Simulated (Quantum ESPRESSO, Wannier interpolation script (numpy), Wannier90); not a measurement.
# 1T TiTe2 monolayer: intrinsic spin Hall effect, part 2 of 2

How well does 1T TiTe2 monolayer turn a charge current into a spin current?

Quantum ESPRESSO and Wannier90; PBE, plane waves, spinors with spin–orbit coupling; Wannier interpolation.

So far. Step 3 (Relaxation): Over 9 geometries the lattice constant goes from 3.783 to 3.762 Å and the thickness between the outer atoms from 3.45 to 3.48 Å; the total force ends at 0.014 eV/Å. Step 4 (SCF on spinors): The run, held to time reversal, converged; its Fermi energy lies at 1.22 eV on this program's zero.

### 8. Wannier90

Level of this step: PBE plane-wave DFT on spinors with spin-orbit coupling, PseudoDojo norm-conserving fully relativistic potentials; Wannier functions (Wannier90).

The subspace is chosen for smoothness across the zone with the frozen states kept; with no localisation steps the functions are the projections of the trial orbitals on that subspace.

w.win reads:

```
num_wann = 28
num_bands = 94
exclude_bands = 1-28
dis_win_max = 18.75
dis_froz_max = 4.22
dis_num_iter = 100
dis_conv_tol = 1e-7
dis_mix_ratio = 0.8
num_iter = 0
conv_tol = 1e-6
conv_window = 4
num_print_cycles = 50
guiding_centres = true
spinors = true
spn_formatted = true
write_u_matrices = true
begin projections
f=-0.000000,0.000000,0.500000:s;d
f=0.333333,0.666667,0.605927:s;p
f=0.666667,0.333333,0.394073:s;p
end projections
begin unit_cell_cart
ang
 3.76203254 0.00000000 0.00000000
 -1.88101627 3.25801575 0.00000000
 0.00000000 0.00000000 16.44000000
end unit_cell_cart
begin atoms_frac
Ti -0.00000000 0.00000000 0.50000000
Te 0.33333333 0.66666667 0.60592730
Te 0.66666667 0.33333333 0.39407270
end atoms_frac
mp_grid = 4 4 1
begin kpoints
 0.0000000000 0.0000000000 0.0000000000
 0.0000000000 0.2500000000 0.0000000000
 0.0000000000 0.5000000000 0.0000000000
 ... (the rest of the uniform mesh)
end kpoints
```

Launch:

```console
> OMP_NUM_THREADS=1 mpirun -n 4 wannier90.x w > wannier90.out
```

Log:

```text
[excerpt: banners, tables of k-points and intermediate centres left out]
                                    SYSTEM
                                    ------
                              Lattice Vectors (Ang)
                    a_1     3.762033   0.000000   0.000000
                    a_2    -1.881016   3.258016   0.000000
                    a_3     0.000000   0.000000  16.440000
                   Unit Cell Volume:     201.50116  (Ang^3)
                        Reciprocal-Space Vectors (Ang^-1)
                    b_1     1.670157   0.964266  -0.000000
                    b_2     0.000000   1.928531   0.000000
                    b_3     0.000000  -0.000000   0.382189
 *----------------------------------------------------------------------------*
 |   Site       Fractional Coordinate          Cartesian Coordinate (Ang)     |
 +----------------------------------------------------------------------------+
 | ti   1   0.00000   0.00000   0.50000   |    0.00000   0.00000   8.22000    |
 | te   1   0.33333   0.66667   0.60593   |   -0.00000   2.17201   9.96144    |
 | te   2   0.66667   0.33333   0.39407   |    1.88102   1.08601   6.47856    |
 *----------------------------------------------------------------------------*
                                ------------
                                K-POINT GRID
                                ------------
             Grid size =  4 x  4 x  1      Total points =   16
 *---------------------------------- MAIN ------------------------------------*
 |  Number of Wannier Functions               :                28             |
 |  Number of Objective Wannier Functions     :                28             |
[... cut ...]
 | Iter  Delta Spread     RMS Gradient      Spread (Ang^2)  |<-- CONV
 +--------------------------------------------------------------------+<-- CONV
 Initial State
      0     0.518E+02     0.0000000000       51.8207100085  <-- CONV
 Final State
  WF centre and spread    1  ( -0.000001,  0.000000,  8.220001 )     2.72370072
  WF centre and spread    2  (  0.000001,  0.000000,  8.220002 )     2.72370072
  WF centre and spread    3  (  0.000000, -0.000000,  8.220000 )     1.23360888
  WF centre and spread    4  ( -0.000000, -0.000000,  8.220000 )     1.23360888
  WF centre and spread    5  ( -0.000000,  0.000000,  8.220000 )     1.15640716
  WF centre and spread    6  (  0.000000,  0.000000,  8.220000 )     1.15640716
  WF centre and spread    7  ( -0.000000,  0.000000,  8.220000 )     1.15640574
  WF centre and spread    8  (  0.000000,  0.000000,  8.220000 )     1.15640574
  WF centre and spread    9  (  0.000000, -0.000000,  8.220000 )     1.17927087
  WF centre and spread   10  ( -0.000000,  0.000000,  8.220000 )     1.17927087
  WF centre and spread   11  ( -0.000000, -0.000000,  8.220000 )     1.17927060
  WF centre and spread   12  (  0.000000, -0.000000,  8.220000 )     1.17927060
  WF centre and spread   13  ( -0.000017,  2.172021,  9.941746 )     1.48676542
  WF centre and spread   14  ( -0.000017,  2.172021,  9.941746 )     1.48676529
  WF centre and spread   15  ( -0.000000,  2.172011,  9.982168 )     2.57510569
  WF centre and spread   16  ( -0.000000,  2.172011,  9.982168 )     2.57510542
  WF centre and spread   17  (  0.000018,  2.168082,  9.938180 )     2.28945594
  WF centre and spread   18  (  0.000018,  2.168082,  9.938181 )     2.28945568
  WF centre and spread   19  ( -0.000000,  2.176079,  9.938177 )     2.28951768
  WF centre and spread   20  ( -0.000000,  2.176079,  9.938177 )     2.28951738
  WF centre and spread   21  (  1.881034,  1.085995,  6.498254 )     1.48676563
  WF centre and spread   22  (  1.881034,  1.085995,  6.498254 )     1.48676576
  WF centre and spread   23  (  1.881017,  1.086005,  6.457832 )     2.57510612
  WF centre and spread   24  (  1.881017,  1.086005,  6.457832 )     2.57510639
  WF centre and spread   25  (  1.880998,  1.089934,  6.501820 )     2.28945632
  WF centre and spread   26  (  1.880998,  1.089933,  6.501820 )     2.28945658
  WF centre and spread   27  (  1.881017,  1.081937,  6.501823 )     2.28951823
  WF centre and spread   28  (  1.881017,  1.081937,  6.501824 )     2.28951854
  Sum of centres and spreads ( 15.048130, 26.064127,230.160005 )    51.82071001
         Spreads (Ang^2)       Omega I      =    38.491316620
        ================       Omega D      =     0.094050435
                               Omega OD     =    13.235342953
    Final Spread (Ang^2)       Omega Total  =    51.820710008
 Writing checkpoint file w.chk... done
 *---------------------------------------------------------------------------*
 |                               PLOTTING                                    |
 *---------------------------------------------------------------------------*
 All done: wannier90 exiting
```

Numbers from this step:

| Quantity | Value |
| --- | --- |
| gauge-invariant spread | 38.49 Å² |
| diagonal spread | 0.09405 Å² |
| off-diagonal spread | 13.24 Å² |
| total spread | 51.82 Å² |

### 9. Check of the interpolation

Before any sum the model is held against the path.

w.win reads:

```
(the same file with)
geninterp = true
```

Launch:

```console
> OMP_NUM_THREADS=1 postw90.x w > geninterp.out
```

Log:

```text
[excerpt: banners, tables of k-points and intermediate centres left out]
                                    SYSTEM
                                    ------
                              Lattice Vectors (Ang)
                    a_1     3.762033   0.000000   0.000000
                    a_2    -1.881016   3.258016   0.000000
                    a_3     0.000000   0.000000  16.440000
                   Unit Cell Volume:     201.50116  (Ang^3)
                        Reciprocal-Space Vectors (Ang^-1)
                    b_1     1.670157   0.964266  -0.000000
                    b_2     0.000000   1.928531   0.000000
                    b_3     0.000000  -0.000000   0.382189
 *----------------------------------------------------------------------------*
 |   Site       Fractional Coordinate          Cartesian Coordinate (Ang)     |
 +----------------------------------------------------------------------------+
 | ti   1   0.00000   0.00000   0.50000   |    0.00000   0.00000   8.22000    |
 | te   1   0.33333   0.66667   0.60593   |   -0.00000   2.17201   9.96144    |
 | te   2   0.66667   0.33333   0.39407   |    1.88102   1.08601   6.47856    |
 *----------------------------------------------------------------------------*
 *-------------------------------- POSTW90 -----------------------------------*
 |  Number of Wannier Functions               :                28             |
 |  Number of electrons per state             :                 1             |
 |  Scissor shift applied to conduction bands :             0.000             |
 |  Number of valence bands                   :       not defined             |
 |  Fermi energy (eV)                         :             0.000             |
 |  Output verbosity (1=low, 5=high)          :                 1             |
[... cut ...]
 *----------------------------------------------------------------------------*
 *----------------------------------------------------------------------------*
 *------------------------Generic Band Interpolation--------------------------*
 |  Compute Properties at given k-points      :                 T             |
 |  Calculate band gradients                  :                 F             |
 |  Write data into a single file             :                 T             |
 *----------------------------------------------------------------------------*
 *---------------------------------- K-MESH ----------------------------------*
 +----------------------------------------------------------------------------+
 |                    Distance to Nearest-Neighbour Shells                    |
 |                    ------------------------------------                    |
 |          Shell             Distance (Ang^-1)          Multiplicity         |
 |          -----             -----------------          ------------         |
 +----------------------------------------------------------------------------+
 | The b-vectors are chosen automatically                                     |
 | The following shells are used:                       1,  2                 |
 +----------------------------------------------------------------------------+
 |                        Shell   # Nearest-Neighbours                        |
 |                        -----   --------------------                        |
 |                          1               2                                 |
 |                          2               6                                 |
 +----------------------------------------------------------------------------+
 | Completeness relation is fully satisfied [Eq. (B1), PRB 56, 12847 (1997)]  |
 +----------------------------------------------------------------------------+
 |                  b_k Vectors (Ang^-1) and Weights (Ang^2)                  |
 |                  ----------------------------------------                  |
 |            No.         b_k(x)      b_k(y)      b_k(z)        w_b           |
 |            ---        --------------------------------     --------        |
 +----------------------------------------------------------------------------+
 |                           b_k Directions (Ang^-1)                          |
 |                           -----------------------                          |
 |            No.           x           y           z                         |
 |            ---        --------------------------------                     |
 +----------------------------------------------------------------------------+
 Reading restart information from file w.chk :
 written on   at 23:42:56 ... done
 *---------------------------------------------------------------------------*
 |                      Generic Band Interpolation routines                  |
 *---------------------------------------------------------------------------*
 |                                All done.                                  |
 *---------------------------------------------------------------------------*
 *===========================================================================*
 *===========================================================================*
 All done: postw90 exiting
```

Wannier model against the run's bands. The electronic bands at the labelled points (eV, zero at the Fermi level; # counts the bands kept):

```csv
point,#9,#10,#11,#12,#13,#14,#15,#16
Γ,0.45,0.45,0.46,0.46,0.55,0.55,0.83,0.83
M,-1.67,-1.67,-0.57,-0.57,-0.08,-0.08,1.22,1.22
K,-1.86,-1.86,-1.82,-1.82,1.10,1.10,1.18,1.18
Γ,0.45,0.45,0.46,0.46,0.55,0.55,0.83,0.83
```

The same for DFT:

```csv
point,#9,#10,#11,#12,#13,#14,#15,#16
Γ,0.45,0.45,0.46,0.46,0.55,0.55,0.83,0.83
M,-1.67,-1.67,-0.57,-0.57,-0.08,-0.08,1.22,1.22
K,-1.88,-1.88,-1.83,-1.83,1.08,1.08,1.20,1.20
Γ,0.45,0.45,0.46,0.46,0.55,0.55,0.83,0.83
```

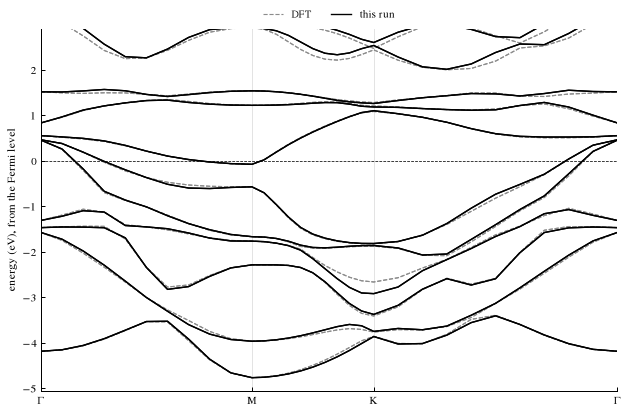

Electronic bands along the path; dashed: DFT.

This step gave:

- miss along the path near the Fermi energy, r.m.s.: 0.022 eV
- miss along the path near the Fermi energy, largest: 0.0861 eV

### 10. Berry-phase sums

Now the model is summed over the zone. Several meshes show the convergence; the finer ones use the symmetry of the state to skip equivalent points.

A script takes Wannier90's subspace and gauge as they are, with no iterations of its own, and reads the exact spin matrices. Pairs of states closer than 0.02 eV are damped in the spin and orbital sums (the key broadening serves the optics alone). Meshes are rounded to multiples of the Wannier mesh, and the results are averaged over the point group, which imposes its zeros and equalities. The cell holds 16.4 Å along the normal, vacuum included. Logs give S/cm of that cell; tables and results give the sheet's conductance, and components with a current or field along the normal have no meaning.

berry.in reads:

```
seed = w
model = wannier90
reduce_mesh = true
fermi_energy = 1.21694
temperature = 100
threads = 4
electrons = 16
meshes = 52 52 1  108 108 1  160 160 1
outer_window = -10.93 18.75
frozen_window = -10.93 4.22
broadening = 0.2
filled_bands = 16
```

Launch:

```console
> python berry.py berry.in
```

Log:

```text
Wannier interpolation of Berry-phase quantities

 bands 94, functions 28, k-points 16 (4 4 1), neighbours 8
 states in the outer window: 78 to 90; frozen: 22 to 26
 subspace: Omega_I = 38.4913 A^2 [...]; least singular value of the projections 3.32e-01; [...]; share on the trial orbitals 0.9469
 total spread 51.8207 A^2
   n      centre (A)                     spread (A^2)
   1    0.0000    0.0000    8.2200     2.7237
   2    0.0000    0.0000    8.2200     2.7237
   3    0.0000    0.0000    8.2200     1.2336
   4    0.0000    0.0000    8.2200     1.2336
   5    0.0000    0.0000    8.2200     1.1564
   6    0.0000    0.0000    8.2200     1.1564
[...]
sums are averaged over 24 operations of the point group (12 with time reversal)
 Fermi level of the model for 16 electrons at 100 K: 1.2846 eV (+68 meV from the typed one)
 model ready after 1 s

 anomalous Hall conductivity at the Fermi level (S/cm)
   mesh            T = 0: yz          zx          xy    |  T: yz          zx          xy       seconds   points summed
   52   52    1          0.0         0.0         0.0  |         0.0         0.0         0.0       0.9      2704
  108  108    1          0.0         0.0         0.0  |         0.0         0.0         0.0       0.5      1200
  160  160    1          0.0         0.0         0.0  |         0.0         0.0         0.0       0.9      2464
 mesh 52 52 1: spin Hall z:xy x:yz y:zx      59.2      -2.1       1.5; orbital    -100.0       4.9    -319.6; Nernst   0.000   0.000   0.000
 mesh 108 108 1: spin Hall z:xy x:yz y:zx      54.1      -2.1       1.2; orbital    -105.3       4.9    -313.0; Nernst   0.000   0.000   0.000
 mesh 160 160 1: spin Hall z:xy x:yz y:zx      55.7      -2.1       1.3; orbital    -104.5       4.9    -316.2; Nernst   0.000   0.000   0.000
 largest part removed by the averaging on the shifted mesh 52 52 1 (noise of model and mesh): ahc 0, shc 1, ohc 5

 at the Fermi level, T = 100 K: states below 16.000, density of states 1.607 /eV a cell
[...]
plasma energies xx yy zz (eV):    2.307    2.307    0.000
[...]
spin Hall conductivity ((hbar/e) S/cm); rows current, columns field
   x        14.7        0.0        0.0
             0.0      -14.7       -2.1
             0.0       -1.3        0.0
   y         0.0      -14.7        2.1
           -14.7        0.0        0.0
             1.3        0.0        0.0
   z         0.0       55.7        0.0
           -55.7        0.0        0.0
             0.0        0.0        0.0
 orbital (atom-centred) Hall conductivity ((hbar/e) S/cm); rows current, columns field
   x      -293.7        0.0        0.0
             0.0      293.7        4.9
             0.0      316.2        0.0
   y         0.0      293.7       -4.9
           293.7        0.0        0.0
          -316.2        0.0        0.0
   z         0.0     -104.5        0.0
           104.5        0.0        0.0
             0.0        0.0        0.0
[...]
hybrid Wannier centres of the lowest 16 bands of the model
   normal  place   least direct gap (eV)   Z2
   b3      0.0          0.091                  0

 done after 4 s
```

Run time: 3.9 s. Hardware: 4 threads; peak memory 0.14 GiB; 11 s of CPU time.

Counting electrons on the dense mesh moves the Fermi energy by +68 meV from the typed one; the mesh and smearing of the self-consistent run and the miss of the model all enter. All sums of the script use the moved value.

The model follows the run's bands within 1.5 eV of the Fermi energy to 22 meV r.m.s. and 86 meV at worst, inside the 50 and 400 meV that were set as limits.

On the meshes from coarse to fine the spin Hall component z:xy at 100 K reads 0.251, 0.230 and 0.236 (hbar/e) e²/h. The last step changes it by about 3 %, so at the Fermi energy the sum has settled for this model.

The hybrid Wannier centre by k along the second vector; 7 of 16 lines; values in fraction of the first vector:

```csv
k along the second vector,1,2,3,4,5,6,7
0.0,0,0,0,0.291,0.291,0.327,0.327
0.1,0.187,0.222,0.289,0.295,0.325,0.329,0.422
0.2,0.237,0.251,0.281,0.289,0.332,0.333,0.425
0.3,0.264,0.27,0.282,0.287,0.332,0.333,0.432
0.4,0.282,0.286,0.287,0.29,0.337,0.337,0.434
0.5,0.289,0.289,0.294,0.294,0.343,0.343,0.436
0.6,0.282,0.286,0.287,0.29,0.337,0.337,0.434
0.7,0.264,0.27,0.282,0.287,0.332,0.333,0.432
0.8,0.237,0.251,0.281,0.289,0.332,0.333,0.425
0.9,0.187,0.222,0.289,0.295,0.325,0.329,0.422
1.0,0,0,0,0.291,0.291,0.327,0.327
```

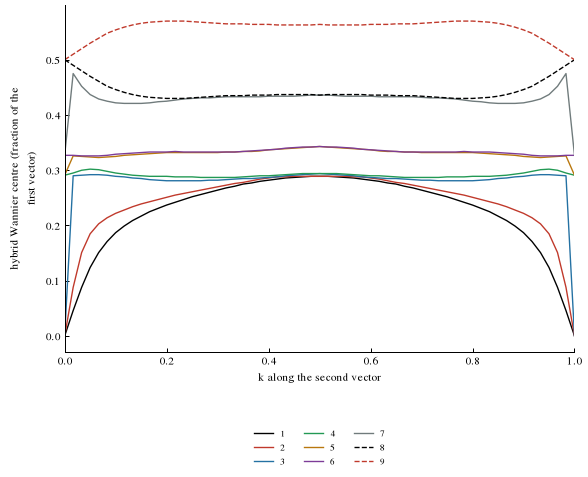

Hybrid Wannier centre against k along the second vector.

The flow of the hybrid Wannier centres of the lowest 16 bands gives Z₂ = 0; the Fermi energy cuts bands, so no quantised response follows.

T = 100 K, mesh [160, 160, 1]. The spin Hall conductivity, z:xy by shift of the Fermi energy, zero at the neutral filling:

```csv
shift of the Fermi energy (eV),"spin Hall conductivity, z:xy ((hbar/e) e²/h)"
-1.50,2.67
-1.25,0.511
-1.00,0.093
-0.75,0.02
-0.50,0.244
-0.25,0.342
0.00,0.236
0.25,-0.037
0.50,-0.062
0.75,-0.15
1.00,-0.309
1.25,-1.69
1.50,0.004
```

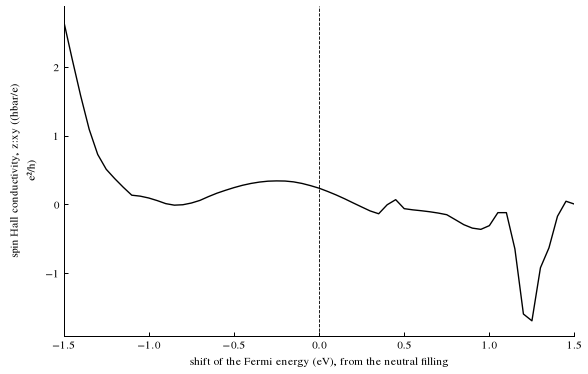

Spin Hall conductivity, z:xy, plotted against shift of the Fermi energy.

### 11. A check by hand

The log gives 55.7 (ħ/e) × S/cm for a cell 16.44 Å high. A sheet's conductance is that value times the height: 55.7 S/cm × 16.44×10⁻⁸ cm = 0.916×10⁻⁵ S. One quantum is e²/h = 3.874×10⁻⁵ S, so the sheet carries 0.236 (ħ/e) × e²/h, whatever the vacuum.

### 12. What came out

* spin Hall conductivity z:xy (spin:current,field) at 100 K: 0.236 (hbar/e) e²/h
* Wannier functions: 28, miss along the path 22 meV r.m.s. near the Fermi energy
* Z₂ index of the sheet: 0

The spin Hall conductivity z:xy is 0.236 (hbar/e) e²/h. Within ±1.0 eV this spin Hall component is largest in size, about -0.36, with the Fermi energy shifted by 0.95 eV, and it changes sign in that range; away from zero shift the mesh wasn't checked. The flow of the hybrid Wannier centres of the lowest 16 bands gives Z₂ = 0; the Fermi energy cuts bands, so no quantised response follows. Only the intrinsic part is computed; wherever there are carriers, scattering adds side-jump and skew parts of either sign.

[Logs and program files are shortened in this print: banners, set-up blocks, solver, clock and traceback lines can be left out without a mark of their own.]

[Logs are printed without paths, hosts, clocks, repeated set-up lines and the standing remarks that a program may print on its own settings, such as how far it seeks lower states.]

[Hosts, paths, dates, database ids (printed as entryN), source tags and the programs' standing remarks are cut or masked in the printed files.]

[Where a cell is said to come from a database of computed structures, the database is the Materials Project.]

[Lattice constants of own cells that a recipe calls measured were typed without a cited source.]

[This study's Quantum ESPRESSO runs used version 7.5.]
